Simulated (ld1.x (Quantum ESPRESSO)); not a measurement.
**A TM potential for S, from input to tests**

Aim: build the potential from the settings below, then test how well it stands in for the atom: other configurations, scattering, ghost states and the plane-wave cutoff that it needs.

Program: ld1.x (Quantum ESPRESSO) 7.5. Reference atom: PBEsol, scalar-relativistic, spherical and spin-unpolarised. All values are calculated.

**1. Settings**

Typed settings, in words:

```
element                 : sulfur (S, Z = 16)
type                    : norm-conserving Troullier–Martins (Kleinman–Bylander form)
frozen core             : [Ne]
valence charge          : 6
reference configuration : 3s2 3p2.5 (charge +1.5)
partial waves           : 3p (bound): rc 1.42 bohr; 3d channel at 0.05 Ry: rc 1.38 bohr; 3s (bound): rc 1.04 bohr
local potential         : the s channel
core correction         : a·sin(br)/r model core inside 1.05 bohr
```

**2. The generation run**

Input file S.in:

```
 &input
   title='S', zed=16., rel=1, dft='PBESOL', iswitch=3,
   config='[Ne] 3s2 3p2.5 3d-2',
   nld=3, rlderiv=1.55, eminld=-4.0, emaxld=5.0, deld=0.02
 /
 &inputp
   pseudotype=2, tm=.true., lloc=0,
   nlcc=.true., rcore=1.05,
   file_pseudopw='S.UPF', file_wfcaegen='ae.wfc', file_wfcncgen='nc.wfc', file_beta='beta', file_chi='chi'
 /
3
3P  2  1   2.50   0.00  1.42  1.42  0.0
3D  3  2  -2.00   0.05  1.38  1.38  0.0
3S  1  0   2.00   0.00  1.04  1.04  0.0
 &test
   configts(1)='3s2 3p2.5'
 /
```

The run is started by

```
$ ld1.x < S.in > S.out
```

Output in S.out (without the banner and most projector matrices):

```text
     Program LD1 v.7.5
     --------------------------- All-electron run ----------------------------

     S
     scalar relativistic calculation

     atomic number is 16.00
     dft =PBESOL   lsd =0 sic =0 latt =0  beta=0.20 tr2=1.0E-14
     Exchange-correlation= PBESOL
                           (   1   4  10   8   0   0   0)
     mesh =1151 r(mesh) =  99.72449 a.u. xmin = -7.00 dx = 0.01250
     1 Ry =  13.60569312 eV, c = 137.03599908

     n l     nl                  e(Ry)          e(Ha)          e(eV)
     1 0     1S 1( 2.00)      -177.9149       -88.9574     -2420.6554
     2 0     2S 1( 2.00)       -16.8822        -8.4411      -229.6943
     2 1     2P 1( 6.00)       -12.8489        -6.4244      -174.8181
     3 0     3S 1( 2.00)        -2.4465        -1.2233       -33.2868
     3 1     3P 1( 2.50)        -1.6310        -0.8155       -22.1908

     final scf error:  8.1E-15 reached in  21 iterations

     Etot =    -795.235340 Ry,    -397.617670 Ha,  -10819.727998 eV

     Ekin =     798.190931 Ry,     399.095465 Ha,   10859.940858 eV
     Encl =   -1879.223946 Ry,    -939.611973 Ha,  -25568.144320 eV
     Eh   =     334.409354 Ry,     167.204677 Ha,    4549.871047 eV
     Exc  =     -48.611679 Ry,     -24.305839 Ha,    -661.395583 eV

     normalization and overlap integrals

     s(1S/1S) =  1.000000  <r> =   0.0970  <r2> =    0.0127  r(max) =   0.0633
     s(2S/2S) =  1.000000  <r> =   0.4793  <r2> =    0.2734  r(max) =   0.3877
     s(2P/2P) =  1.000000  <r> =   0.4424  <r2> =    0.2446  r(max) =   0.3254
     s(3S/3S) =  1.000000  <r> =   1.6077  <r2> =    2.9749  r(max) =   1.3874
     s(3P/3P) =  1.000000  <r> =   1.8254  <r2> =    3.8984  r(max) =   1.5142

     ------------------------ End of All-electron run ------------------------

     --------------------- Generating NC pseudopotential ---------------------

      Generating local pot.: lloc=0, matching radius rcloc =   1.0400

      Computing core charge for nlcc:

       r > 1.05 : true rho core
       r < 1.05 : rho core = a sin(br)/r    a=   1.98  b=   2.62

      Integrated core pseudo-charge :   0.97

      Wfc   3P  rcut= 1.422  Using Troullier-Martins method

      Wfc   3D  rcut= 1.387  Using Troullier-Martins method

     ------------------- End of pseudopotential generation -------------------

     [... the all-electron block is printed once more ...]


     Computing logarithmic derivative in   1.54293
     Computing logarithmic derivative in   1.54293
     Computing the partial wave expansion
       no projector for channel:   0
     R is outside the sphere for l=    1 j= 0.00
     R is outside the sphere for l=    2 j= 0.00

     ---------------------- Testing the pseudopotential ----------------------

     S
     scalar relativistic calculation

     atomic number is 16.00   valence charge is  6.00
     dft =PBESOL   lsd =0 sic =0 latt =0  beta=0.20 tr2=1.0E-14
     mesh =1151 r(mesh) =  99.72449 xmin = -7.00 dx = 0.01250

     n l     nl             e AE (Ry)        e PS (Ry)    De AE-PS (Ry)
     1 0     3S   1( 2.00)       -2.44653       -2.44652       -0.00002
     2 1     3P   1( 2.50)       -1.63100       -1.63100        0.00000

     eps = 9.8E-15  iter = 19

     Etot =    -795.235340 Ry,    -397.617670 Ha,  -10819.727998 eV
     Etotps =   -19.575263 Ry,      -9.787632 Ha,    -266.335023 eV

     Ekin =       6.326701 Ry,       3.163350 Ha,      86.079150 eV
     Encl =     -31.154191 Ry,     -15.577096 Ha,    -423.874363 eV
     Ehrt =      10.526282 Ry,       5.263141 Ha,     143.217357 eV
     Ecxc =      -4.377147 Ry,      -2.188573 Ha,     -59.554114 eV
     (Ecc =      -0.927883 Ry,      -0.463941 Ha,     -12.624485 eV)
     Epseu=      -0.896908 Ry,      -0.448454 Ha,     -12.203053 eV

     ---------------------- End of pseudopotential test ----------------------
```

It took 1.1 s on 1 thread of Neoverse-V1, shared host. (Generation and the later configuration tests together.)

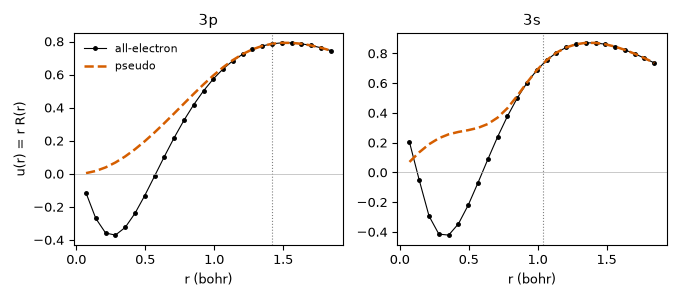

Bound waves of the atom and their pseudo partners (3p, 3s), with the matching radii dotted. The curves join 26 sampled radii.

**3. Transferability test**

Input file S.test.in:

```
 &input
   title='S', zed=16., rel=1, dft='PBESOL', iswitch=2,
   config='[Ne] 3s2 3p2.5 3d-2'
 /
 &test
   file_pseudo='S.UPF', nconf=8,
   configts(1)='3s2 3p2.5',
   configts(2)='3s2 3p4',
   configts(3)='3s2 3p3',
   configts(4)='3s2 3p2',
   configts(5)='3s1 3p5',
   configts(6)='3s2 3p4.3',
   configts(7)='3s2 3p3.5',
   configts(8)='3s2 3p0'
 /
```

The run is started by

```
$ ld1.x < S.test.in > S.test.out
```

S.test.out, the pseudopotential blocks:

```text
     ---------------------- Testing the pseudopotential ----------------------

     S
     scalar relativistic calculation

     atomic number is 16.00   valence charge is  6.00
     dft =PBESOL   lsd =0 sic =0 latt =0  beta=0.20 tr2=1.0E-14
     mesh =1151 r(mesh) =  99.72449 xmin = -7.00 dx = 0.01250

     n l     nl             e AE (Ry)        e PS (Ry)    De AE-PS (Ry)
     1 0     3S   1( 2.00)       -2.44653       -2.44652       -0.00002
     2 1     3P   1( 2.50)       -1.63100       -1.63100        0.00000

     eps = 8.8E-15  iter = 19

     Etot =    -795.235340 Ry,    -397.617670 Ha,  -10819.727998 eV
     Etotps =   -19.575263 Ry,      -9.787632 Ha,    -266.335025 eV

     Ekin =       6.326701 Ry,       3.163350 Ha,      86.079149 eV
     Encl =     -31.154191 Ry,     -15.577096 Ha,    -423.874363 eV
     Ehrt =      10.526282 Ry,       5.263141 Ha,     143.217357 eV
     Ecxc =      -4.377147 Ry,      -2.188573 Ha,     -59.554114 eV
     (Ecc =      -0.927883 Ry,      -0.463941 Ha,     -12.624485 eV)
     Epseu=      -0.896908 Ry,      -0.448454 Ha,     -12.203053 eV

     ---------------------- End of pseudopotential test ----------------------

     ---------------------- Testing the pseudopotential ----------------------

     S
     [...]
     n l     nl             e AE (Ry)        e PS (Ry)    De AE-PS (Ry)
     1 0     3S   1( 2.00)       -1.26374       -1.26493        0.00118
     2 1     3P   1( 4.00)       -0.51289       -0.51390        0.00100

     eps = 7.1E-15  iter = 16

     Etot =    -796.812305 Ry,    -398.406152 Ha,  -10841.183695 eV
     Etotps =   -21.153497 Ry,     -10.576749 Ha,    -287.807995 eV
     dEtot_ae =      -1.576965 Ry
     dEtot_ps =      -1.578234 Ry,   Delta E=       0.001270 Ry

     [...]
     ---------------------- End of pseudopotential test ----------------------

     ---------------------- Testing the pseudopotential ----------------------

     S
     [...]
     n l     nl             e AE (Ry)        e PS (Ry)    De AE-PS (Ry)
     1 0     3S   1( 2.00)       -2.02549       -2.02620        0.00071
     2 1     3P   1( 3.00)       -1.23152       -1.23223        0.00071

     eps = 6.4E-15  iter = 20

     Etot =    -795.949928 Ry,    -397.974964 Ha,  -10829.450459 eV
     Etotps =   -20.290092 Ry,     -10.145046 Ha,    -276.060771 eV
     dEtot_ae =      -0.714588 Ry
     dEtot_ps =      -0.714829 Ry,   Delta E=       0.000241 Ry

     [...]
     ---------------------- End of pseudopotential test ----------------------

     ---------------------- Testing the pseudopotential ----------------------

     S
     [...]
     n l     nl             e AE (Ry)        e PS (Ry)    De AE-PS (Ry)
     1 0     3S   1( 2.00)       -2.88994       -2.88886       -0.00108
     2 1     3P   1( 2.00)       -2.05324       -2.05207       -0.00117

     eps = 7.2E-15  iter = 16

     Etot =    -794.315237 Ry,    -397.157619 Ha,  -10807.209364 eV
     Etotps =   -18.655371 Ry,      -9.327685 Ha,    -253.819253 eV
     dEtot_ae =       0.920103 Ry
     dEtot_ps =       0.919892 Ry,   Delta E=       0.000210 Ry

     [...]
     ---------------------- End of pseudopotential test ----------------------

     ---------------------- Testing the pseudopotential ----------------------

     S
     [...]
     n l     nl             e AE (Ry)        e PS (Ry)    De AE-PS (Ry)
     1 0     3S   1( 1.00)       -1.31351       -1.31469        0.00118
     2 1     3P   1( 5.00)       -0.55342       -0.55423        0.00081

     eps = 4.3E-15  iter = 13

     Etot =    -796.056770 Ry,    -398.028385 Ha,  -10830.904127 eV
     Etotps =   -20.397672 Ry,     -10.198836 Ha,    -277.524471 eV
     dEtot_ae =      -0.821430 Ry
     dEtot_ps =      -0.822409 Ry,   Delta E=       0.000979 Ry

     [...]
     ---------------------- End of pseudopotential test ----------------------

     ---------------------- Testing the pseudopotential ----------------------

     S
     [...]
     n l     nl             e AE (Ry)        e PS (Ry)    De AE-PS (Ry)
     1 0     3S   1( 2.00)       -1.06098       -1.06209        0.00111
     2 1     3P   1( 4.30)       -0.32252       -0.32339        0.00087

     eps = 8.0E-15  iter = 21

     Etot =    -796.937269 Ry,    -398.468634 Ha,  -10842.883919 eV
     Etotps =   -21.278755 Ry,     -10.639377 Ha,    -289.512207 eV
     dEtot_ae =      -1.701929 Ry
     dEtot_ps =      -1.703491 Ry,   Delta E=       0.001563 Ry

     [...]
     ---------------------- End of pseudopotential test ----------------------

     ---------------------- Testing the pseudopotential ----------------------

     S
     [...]
     n l     nl             e AE (Ry)        e PS (Ry)    De AE-PS (Ry)
     1 0     3S   1( 2.00)       -1.62982       -1.63092        0.00110
     2 1     3P   1( 3.50)       -0.85756       -0.85858        0.00102

     eps = 7.8E-15  iter = 18

     Etot =    -796.471035 Ry,    -398.235518 Ha,  -10836.540485 eV
     Etotps =   -20.811685 Ry,     -10.405842 Ha,    -283.157399 eV
     dEtot_ae =      -1.235695 Ry
     dEtot_ps =      -1.236422 Ry,   Delta E=       0.000727 Ry

     [...]
     ---------------------- End of pseudopotential test ----------------------

     ---------------------- Testing the pseudopotential ----------------------

     S
     [...]
     n l     nl             e AE (Ry)        e PS (Ry)    De AE-PS (Ry)
     1 0     3S   1( 2.00)       -4.84003       -4.83211       -0.00791  !
     2 1     3P   1( 0.00)       -3.92563       -3.91468       -0.01095  !

     eps = 3.1E-15  iter = 12

     Etot =    -788.379601 Ry,    -394.189800 Ha,  -10726.450912 eV
     Etotps =   -12.730100 Ry,      -6.365050 Ha,    -173.201834 eV
     dEtot_ae =       6.855739 Ry
     dEtot_ps =       6.845163 Ry,   Delta E=       0.010576 Ry

     [...]
     ---------------------- End of pseudopotential test ----------------------
```

The tests as a table, with energies relative to 3s2 3p2.5.

```tsv
valence configuration	charge	ΔE all-electron (eV)	error AE − PS (meV)
3s2 3p4	0	-21.456	+17
3s2 3p3	+1	-9.722	+3.3
3s2 3p2	+2	12.519	+2.9
3s1 3p5	0	-11.176	+13
3s2 3p4.3	-0.3	-23.156	+21
3s2 3p3.5	+0.5	-16.812	+9.9
3s2 3p0	+4	93.277	+144
```

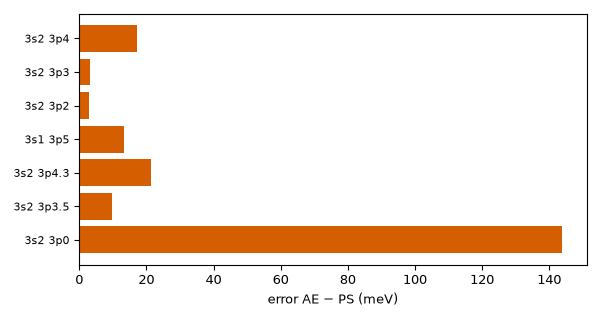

Error of the potential in each test configuration.

**4. Logarithmic derivatives**

Taken from the files of the generation run. The phase is arctan(r·u′/u) with u = r·R, unwrapped, with energies in Ry. A pole is an energy at which the radial function vanishes at the test radius. The pseudo phase is shifted by a multiple of π to meet the all-electron one at the reference energy. Levels narrower than the energy grid can be missing from the poles. The last column is the largest difference on the grid between −1 and +1 Ry.

| channel | radius (bohr) | reference (Ry) | poles AE | poles PS | window around the reference with phases within 0.05 rad (Ry) | largest difference near zero (rad) |
| --- | --- | --- | --- | --- | --- | --- |
| s | 1.54 | -2.45 | 2.68 | 1.75 | below 1.8 | 0.031 |
| p | 1.54 | -1.63 | 3.76 | 3.12 | below 4.1 | 0.018 |
| d | 1.54 | 0.05 | 4.09 | 4.20 | the whole range | 0.001 |

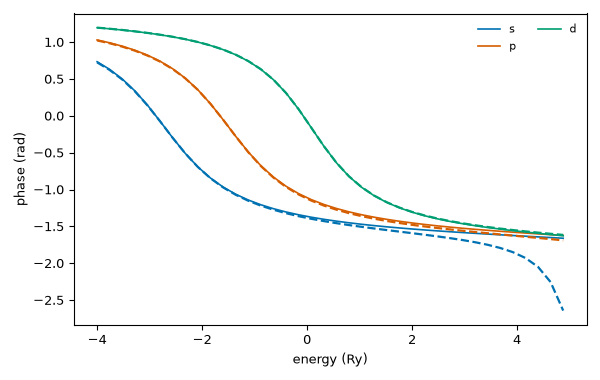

Phases by channel: all-electron solid, pseudo dashed.

**5. Plane-wave convergence, by spherical Bessel functions**

This step uses the generator's waves and projectors in a separate script. Basis: spherical Bessel functions vanishing at 20 bohr, q² up to the cutoff; potential fixed at the reference.

All-electron valence levels (Ry): 3p -1.6310, 3s -2.4465. The lowest levels of each channel (Ry) by cutoff; the last column sums, over occupied levels, occupation times the distance from the level at 400 Ry. A positive value at high cutoff is not a bound level.

| cutoff (Ry) | p #1 | d #1 | s #1 | f #1 | Σ f·Δε (mRy) |
| --- | --- | --- | --- | --- | --- |
| 8 | -1.6022 | -0.4982 | -2.1970 | -0.1502 | 570.8 |
| 15 | -1.6294 | -0.5377 | -2.3052 | -0.1503 | 286.7 |
| 25 | -1.6303 | -0.5659 | -2.3220 | -0.1503 | 250.6 |
| 40 | -1.6308 | -0.5893 | -2.3677 | -0.1503 | 157.9 |
| 55 | -1.6309 | -0.5978 | -2.4213 | -0.1503 | 50.4 |
| 70 | -1.6310 | -0.5998 | -2.4395 | -0.1503 | 14.0 |
| 100 | -1.6310 | -0.6001 | -2.4417 | -0.1503 | 9.5 |
| 140 | -1.6310 | -0.6001 | -2.4454 | -0.1503 | 2.2 |
| 200 | -1.6310 | -0.6001 | -2.4459 | -0.1503 | 1.1 |
| 230 | -1.6310 | -0.6001 | -2.4462 | -0.1503 | 0.5 |
| 300 | -1.6310 | -0.6001 | -2.4463 | -0.1503 | 0.3 |
| 400 | -1.6310 | -0.6001 | -2.4465 | -0.1503 | 0.0 |

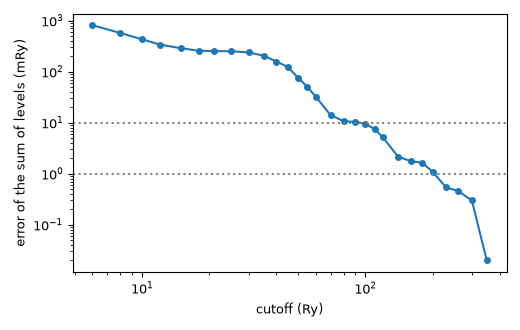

Occupation-weighted error of the valence levels against the cutoff; the dotted lines mark 10 and 1 mRy.

The sum stays within 10 mRy from 100 Ry and within 1 mRy from 230 Ry. The sum leaves out empty levels, which can need more. Ghost test: no level below the all-electron spectrum of its channel (p, d, s, f tested).

**6. Results**

```
                                                quantity                  value
               cutoffs for 10 and 1 mRy, occupied levels      100 Ry and 230 Ry
                                            bound ghosts             none found
                            largest test error (AE − PS)  +144 meV, for 3s2 3p0
largest phase difference near zero energy, channels read              0.031 rad
```

**Reading.** The worst unpolarised test, 3s2 3p0, is off by 144 meV on 93.3 eV; by total energies transferability rates as fair for so large an energy. That test lies far up in energy; among those under 40 eV, nearer to bonding, the largest error is 21 meV. By its cutoff, 100 Ry for the looser tolerance, it is hard. The slowest occupied level is 3s: taken alone it needs 160 Ry to come within 1 mRy, against 25 Ry for 3p. No bound ghost shows below the valence levels. Of the channels read, s scatters worst near zero energy, by up to 0.03 rad. In the s channel the atom's pole at 2.68 Ry sits lower, at 1.75 Ry, in the pseudo curve. These are tests on the free atom; a crystal test is still owed.
